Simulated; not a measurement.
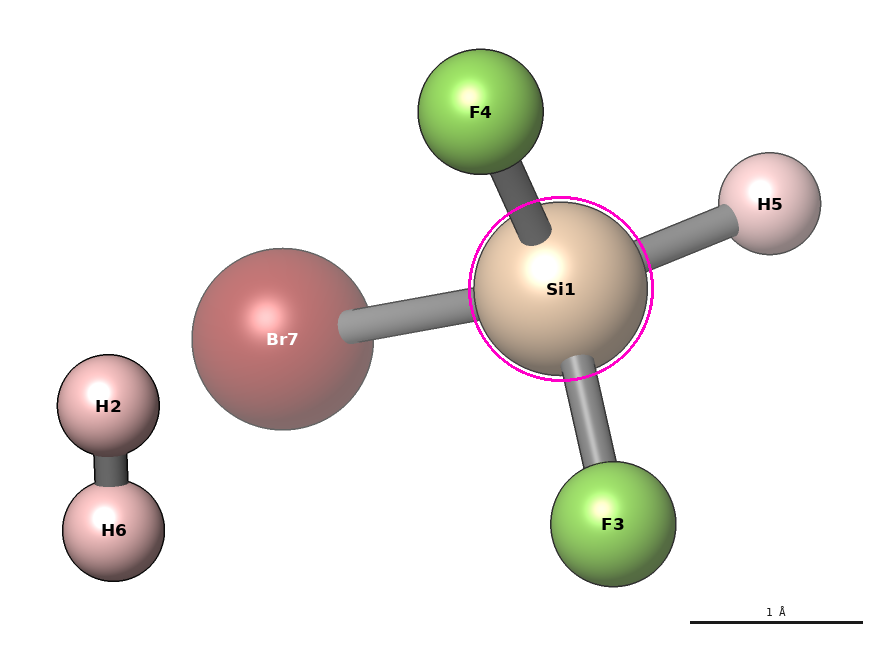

Orthographic view. Distant atoms are faded towards the background colour. The computed structure is the end point of a PBE0-D4/def2-TZVP optimisation. No frequency run is at hand to confirm it as a minimum.

> Name the neighbours of the circled atom.

The circled atom is Si1; it is bonded to F3, F4, H5, Br7.

> Which atom is farthest from the viewer?

Br7, 2.0 Å behind the mean position.

> Of Si1 and F4, which is nearer the viewer?

F4; the bond to Si1 points away from the viewer, so it looks shorter than its 1.58 Å.

The PBE0-D4/def2-TZVP run behind this (7 atoms in its input) took 2.1 min on 4 threads of Arm Neoverse V1. The host was shared, so the time is rough. The program was a development build.
